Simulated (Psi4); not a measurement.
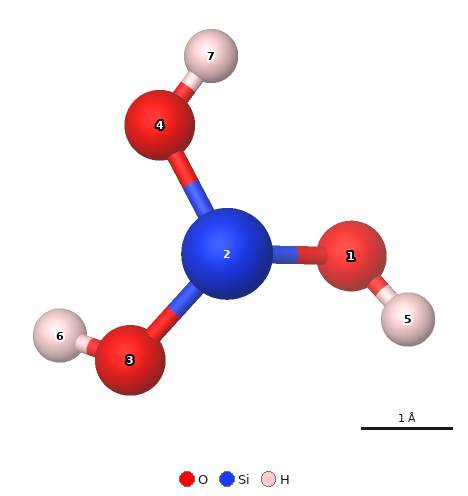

*The input geometry (ball-and-stick view, seen on its broad side; atoms are numbered from 1 in the order of the input).*

Bond lengths as drawn: H–O 0.96 Å and O–Si 1.64 to 1.65 Å.

# Single-point calculation of SiH$_{3}$O$_{3}$

- system: SiH$_{3}$O$_{3}$, multiplicity 2, SMILES O[Si](O)O
- method: B3LYP/cc-pVDZ, UKS (Psi4 1.11)

The geometry comes from this level: PBE0-D4/def2-TZVP.

Input (job.in)
```
memory 1.6 GB

molecule molecule1 {
  0 2
  O     -1.063800     1.054700     0.036100
  Si    -0.335000    -0.422100    -0.018100
  O      0.492000    -0.811700     1.340300
  O      0.775900    -0.339900    -1.225000
  H     -1.837900     1.138500     0.595900
  H      1.450300    -0.764600     1.282500
  H      0.518500     0.145200    -2.011700
  symmetry c1
}

set basis cc-pVDZ
set reference uks
set scf_type df
set guess sapgau

energy("b3lyp")
```

Launched with:
```bash
psi4 -i job.in -o job.out -n 1
```

Log
```
Psi4 1.11 release

   => Loading Basis Set <=

    Name: CC-PVDZ
    Role: ORBITAL
    Keyword: BASIS

         ---------------------------------------------------------
                                   SCF
                              UKS Reference
                        1 Threads,   1525 MiB Core
         ---------------------------------------------------------

  ==> Geometry <==

    Molecular point group: c1
    Full point group: C1

    Geometry (in Angstrom), charge = 0, multiplicity = 2:

       Center              X                  Y                   Z               Mass
    ------------   -----------------  -----------------  -----------------  -----------------
         O           -0.988142938391     1.217209113113     0.013552663849    15.994914619570
         SI          -0.259342938391    -0.259590886887    -0.040647336151    27.976926534650
         O            0.567657061609    -0.649190886887     1.317752663849    15.994914619570
         O            0.851557061609    -0.177390886887    -1.247547336151    15.994914619570
         H           -1.762242938391     1.301009113113     0.573352663849     1.007825032230
         H            1.525957061609    -0.602090886887     1.259952663849     1.007825032230
         H            0.594157061609     0.307709113113    -2.034247336151     1.007825032230

  Running in c1 symmetry.

  Rotational constants: A =      0.25474  B =      0.22756  C =      0.13218 [cm^-1]
  Rotational constants: A =   7636.76793  B =   6821.96969  C =   3962.53416 [MHz]
  Nuclear repulsion =  178.079687403550224

  Charge       = 0
  Multiplicity = 2
  Electrons    = 41
  Nalpha       = 21
  Nbeta        = 20

  ==> Algorithm <==

  SCF Algorithm Type is DF.
  DIIS enabled.
  MOM disabled.
  Fractional occupation disabled.
  Guess Type is SAPGAU.
  Energy threshold   = 1.00e-06
  Density threshold  = 1.00e-06
  Integral threshold = 1.00e-12

  ==> Primary Basis <==

  Basis Set: CC-PVDZ
    Blend: CC-PVDZ
    Number of shells: 35
    Number of basis functions: 75
    Number of Cartesian functions: 79
    Spherical Harmonics?: true
    Max angular momentum: 2

  ==> DFT Potential <==

   => LibXC <=

    Version 7.1.2

   => Composite Functional: B3LYP <=

    B3LYP Hyb-GGA Exchange-Correlation Functional

    Deriv               =              1
    GGA                 =           TRUE
    Meta                =          FALSE

    Exchange Hybrid     =           TRUE
    MP2 Hybrid          =          FALSE

   => Exchange Functionals <=

    0.0800   Slater exchange
    0.7200         Becke 88

   => Exact (HF) Exchange <=

    0.2000               HF

   => Correlation Functionals <=

    0.1900   Vosko, Wilk & Nusair (VWN5_RPA)
    0.8100   Lee, Yang & Parr

   => LibXC Density Thresholds  <==

    XC_HYB_GGA_XC_B3LYP:  1.00E-15

   => Molecular Quadrature <=

    Radial Scheme          =       TREUTLER
    Pruning Scheme         =           NONE
    Nuclear Scheme         =       TREUTLER

    Blocking Scheme        =         OCTREE
    BS radius alpha        =              1
    Pruning alpha          =              1
    Radial Points          =             75
    Spherical Points       =            302
    Total Points           =         151788
    Total Blocks           =           1198
    Max Points             =            256
    Max Functions          =             75
    Weights Tolerance      =       1.00E-15

   => Loading Basis Set <=

    Name: (CC-PVDZ AUX)
    Role: JKFIT
    Keyword: DF_BASIS_SCF

   => Loading Basis Set <=

    Name: SAP_HELFEM_LARGE
    Role: ORBITAL
    Keyword: SAPGAU_BASIS

  ==> Integral Setup <==

  DFHelper Memory: AOs need 0.018 GiB; user supplied 0.846 GiB.
  SCF_SUBTYPE=INCORE selected. In-core MEM_DF algorithm will be used.
  Using in-core AOs.

  ==> MemDFJK: Density-Fitted J/K Matrices <==

    J tasked:                   Yes
    K tasked:                   Yes
    wK tasked:                   No
    Memory [MiB]:               866
    Algorithm:                 Core
    Schwarz Cutoff:           1E-12
    Mask sparsity (%):       0.0000
    Fitting Condition:        1E-10

   => Auxiliary Basis Set <=

  Basis Set: (CC-PVDZ AUX)
    Blend: CC-PVDZ-JKFIT
    Number of shells: 135
    Number of basis functions: 391
    Number of Cartesian functions: 448
    Spherical Harmonics?: true
    Max angular momentum: 3

  Cached 100.0% of DFT collocation blocks in 0.271 [GiB].

  Minimum eigenvalue in the overlap matrix is 2.6248525228E-02.
  Reciprocal condition number of the overlap matrix is 6.7716459776E-03.
    Using symmetric orthogonalization.

  ==> Pre-Iterations <==

   -------------------------------------------------------
    Irrep   Nso     Nmo     Nalpha   Nbeta   Ndocc  Nsocc
   -------------------------------------------------------
     A         75      75      21      20      20       1
   -------------------------------------------------------
    Total      75      75      21      20      20       1
   -------------------------------------------------------

  ==> Iterations <==

                           Total Energy        Delta E     RMS |[F,P]|

   @DF-UKS iter   1:  -516.41009997671313   -5.16410e+02   1.64867e-02 ADIIS/DIIS
   @DF-UKS iter   2:  -515.69798807160055    7.12112e-01   2.46215e-02 ADIIS/DIIS
   @DF-UKS iter   3:  -517.04932042907217   -1.35133e+00   1.88546e-03 ADIIS/DIIS
   @DF-UKS iter   4:  -517.05706174220609   -7.74131e-03   9.41301e-04 ADIIS/DIIS
   @DF-UKS iter   5:  -517.05869010951756   -1.62837e-03   5.00648e-04 ADIIS/DIIS
   @DF-UKS iter   6:  -517.05922254236236   -5.32433e-04   4.26406e-05 DIIS
   @DF-UKS iter   7:  -517.05922832728845   -5.78493e-06   9.01708e-06 DIIS
   @DF-UKS iter   8:  -517.05922849562069   -1.68332e-07   7.17645e-06 DIIS
   @DF-UKS iter   9:  -517.05922860435442   -1.08734e-07   1.79028e-06 DIIS
   @DF-UKS iter  10:  -517.05922861380225   -9.44783e-09   1.69606e-07 DIIS
  Energy and wave function converged.

  ==> Post-Iterations <==

   Electrons on quadrature grid:
      Nalpha   =   20.9999963684 ; deviation = -3.632e-06
      Nbeta    =   19.9999965844 ; deviation = -3.416e-06
      Ntotal   =   40.9999929527 ; deviation = -7.047e-06

   @Spin Contamination Metric:   1.483522724E-03
   @S^2 Expected:                7.500000000E-01
   @S^2 Observed:                7.514835227E-01
   @S   Expected:                5.000000000E-01
   @S   Observed:                5.000000000E-01

    Orbital Energies [Eh]
    ---------------------

    Alpha Occupied:

       1A    -66.191397     2A    -19.144834     3A    -19.142595
       4A    -19.136616     5A     -5.330867     6A     -3.690433
       7A     -3.689465     8A     -3.689112     9A     -1.028759
      10A     -1.000301    11A     -0.994939    12A     -0.578953
      13A     -0.520502    14A     -0.520104    15A     -0.399348
      16A     -0.382879    17A     -0.364973    18A     -0.355294
      19A     -0.333378    20A     -0.315046    21A     -0.194953

    Alpha Virtual:

      22A      0.049881    23A      0.057107    24A      0.067772
      25A      0.126547    26A      0.129033    27A      0.186569
      28A      0.289325    29A      0.351124    30A      0.361217
      31A      0.364622    32A      0.419473    33A      0.459143
      34A      0.526566    35A      0.615000    36A      0.630556
      37A      0.644891    38A      0.751435    39A      0.760163
      40A      0.943703    41A      0.979026    42A      0.987805
      43A      1.012654    44A      1.027459    45A      1.069251
      46A      1.150632    47A      1.160222    48A      1.184203
      49A      1.347520    50A      1.349667    51A      1.364237
      52A      1.444033    53A      1.455074    54A      1.488750
      55A      1.769409    56A      1.836494    57A      1.944502
      58A      2.112230    59A      2.118228    60A      2.129424
      61A      2.597421    62A      2.663359    63A      2.766925
      64A      2.787704    65A      2.833710    66A      2.864384
      67A      2.904984    68A      2.919750    69A      2.941573
      70A      3.010114    71A      3.086391    72A      3.116292
      73A      3.617800    74A      3.625805    75A      3.643185

    Beta Occupied:

       1A    -66.188430     2A    -19.141078     3A    -19.139884
       4A    -19.134231     5A     -5.326899     6A     -3.687195
       7A     -3.686905     8A     -3.682696     9A     -1.021818
      10A     -0.992389    11A     -0.989223    12A     -0.571338
      13A     -0.516880    14A     -0.513838    15A     -0.380788
      16A     -0.374488    17A     -0.360771    18A     -0.348651
      19A     -0.324229    20A     -0.310597

    Beta Virtual:

      21A     -0.075165    22A      0.056132    23A      0.066483
      24A      0.074472    25A      0.140774    26A      0.145060
      27A      0.191767    28A      0.314635    29A      0.358571
      30A      0.367008    31A      0.370694    32A      0.440119
      33A      0.483841    34A      0.562782    35A      0.618184
      36A      0.634055    37A      0.649987    38A      0.759055
      39A      0.767969    40A      0.948424    41A      0.985707
      42A      0.992376    43A      1.019182    44A      1.034428
      45A      1.074442    46A      1.153679    47A      1.162210
      48A      1.188130    49A      1.350004    50A      1.351625
      51A      1.365451    52A      1.446233    53A      1.457355
      54A      1.492569    55A      1.772914    56A      1.839695
      57A      1.948280    58A      2.114915    59A      2.120312
      60A      2.132610    61A      2.604921    62A      2.670243
      63A      2.772390    64A      2.795509    65A      2.839358
      66A      2.870685    67A      2.909813    68A      2.922855
      69A      2.946329    70A      3.016871    71A      3.091432
      72A      3.122309    73A      3.620525    74A      3.629017
      75A      3.646156

    Final Occupation by Irrep:
              A
    DOCC [    20 ]
    SOCC [     1 ]
    NA   [    21 ]
    NB   [    20 ]

  @DF-UKS Final Energy:  -517.05922861380225

   => Energetics <=

    Nuclear Repulsion Energy =            178.0796874035502242
    One-Electron Energy =               -1068.8501586008969753
    Two-Electron Energy =                 412.4747740107379741
    DFT Exchange-Correlation Energy =     -38.7635314271934419
    Empirical Dispersion Energy =           0.0000000000000000
    VV10 Nonlocal Energy =                  0.0000000000000000
    Total Energy =                       -517.0592286138022473

  UHF NO Occupations:
  HONO-2 :   19  A 1.9999137
  HONO-1 :   20  A 1.9994664
  HONO-0 :   21  A 1.0000000
  LUNO+0 :   22  A 0.0005336
  LUNO+1 :   23  A 0.0000863
  LUNO+2 :   24  A 0.0000488
  LUNO+3 :   25  A 0.0000346

Computation Completed

Properties will be evaluated at   0.000000,   0.000000,   0.000000 [a0]

Properties computed using the SCF density matrix

 Multipole Moments:

 ------------------------------------------------------------------------------------
     Multipole            Electronic (a.u.)      Nuclear  (a.u.)        Total (a.u.)
 ------------------------------------------------------------------------------------

 L = 1.  Multiply by 2.5417464519 to convert [e a0] to [Debye]
 Dipole X            :         -0.5093161            0.3319106           -0.1774055
 Dipole Y            :         -0.6453883            0.9399000            0.2945117
 Dipole Z            :         -0.0127657           -0.1888607           -0.2016264
 Magnitude           :                                                    0.3985762

 ------------------------------------------------------------------------------------

	total time  =          5 seconds =       0.08 minutes

    Psi4 run time: 0:00:04.60
```

Key numbers

```tsv
quantity	value
outcome	converged
total energy	−517.059229 hartree
basis functions	75
⟨S²⟩	0.751
dipole moment	1.01 D
hardware	1 thread of INTEL XEON PLATINUM @ 2.30GHz (Emerald Rapids), 24 GiB of memory available, shared host
wall time	5.7 s
peak memory	0.51 GiB
```
